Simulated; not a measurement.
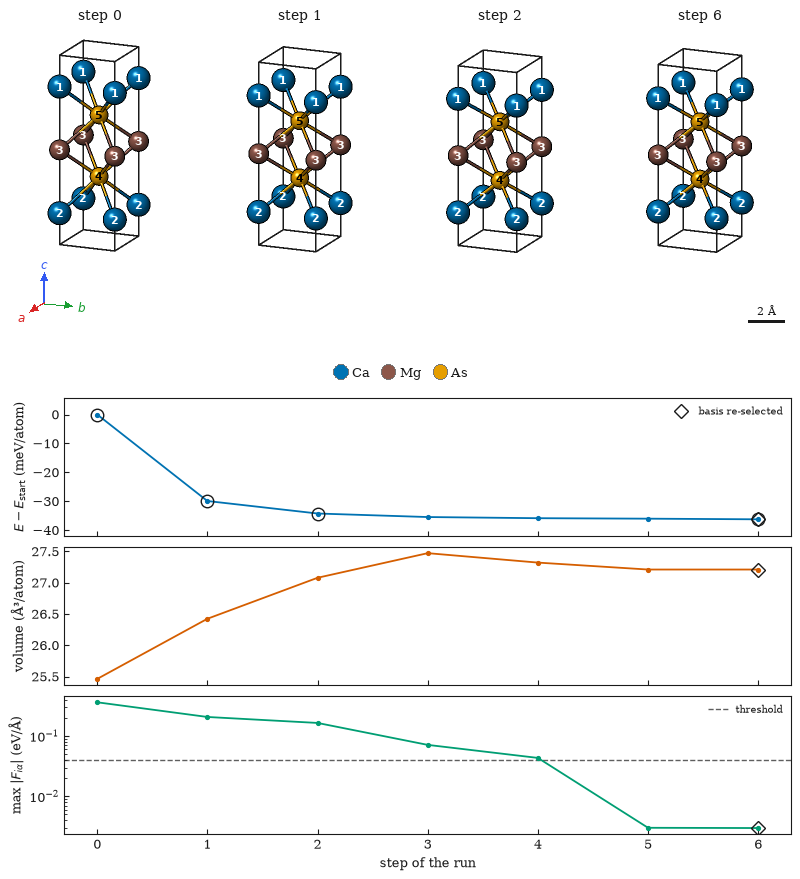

Frames of a relaxation of crystalline Ca2MgAs2 (a generated structure, set up in P4/mmm) (coarse preliminary run), marked on the history of the run. Style: ball-and-stick. Shown: the cell of the calculation, slightly off an axis.

The calculation used DFT PBE, scalar-relativistic, plane waves, PAW. Set-up: plane-wave cutoff 420 eV; k-point mesh 6 × 6 × 2; occupations gaussian; smearing width 0.1 eV; no spin polarisation; cell and atoms relaxed; force threshold 0.04 eV/Å; at most 70 steps.

**Describe the path.**

The largest moves relative to the cell, 0.23 Å, are those of Ca1 and Ca2. Ca1 goes along −c. By element the largest moves are Ca 0.23 Å, As 0.04 Å. Mg stays in place. Cell: a = b 3.390 → 3.584 Å (+5.7 %), c 11.081 → 10.592 Å (−4.4 %). Volume +6.9 %. Near-neighbour distances that change, for instance: Ca1–Ca1 3.390 → 3.584 Å, Ca1–As5 3.062 → 3.017 Å, Mg3–As4 2.997 → 3.039 Å. Among the angles between lasting bonds that change: As4–Ca2–As4 103.0° → 114.3°, As4–Ca2–As4 67.2° → 72.9°. The space group stays P4/mmm (No. 123). After 5 accepted moves (6 points after the start) the energy has fallen by 36.2 meV per atom. The largest force component goes from 0.36 to 0.003 eV/Å. Pressure: 0.33 GPa at the start and −0.04 GPa at the end. The SCF was repeated once at an unchanged geometry on a basis and grid sized afresh for the cell, which shifted the energy by 0.2 meV per atom at most. Cost: 31 s on 1 thread of Intel(R) Xeon(R) Platinum 8375C CPU @ 2.90GHz (Ice Lake) (shared host), peak memory 0.47 GiB. Energy changes below include the shifts from bases selected anew. From step 0 to 1: Ca atoms move most (0.17 Å), volume +3.8 %, energy −29.9 meV per atom. From step 1 to 2: As atoms move most (0.07 Å), volume +2.5 %, energy −4.3 meV per atom. From step 2 to 6: As atoms move most (0.05 Å), volume +0.5 %, energy −2.0 meV per atom.
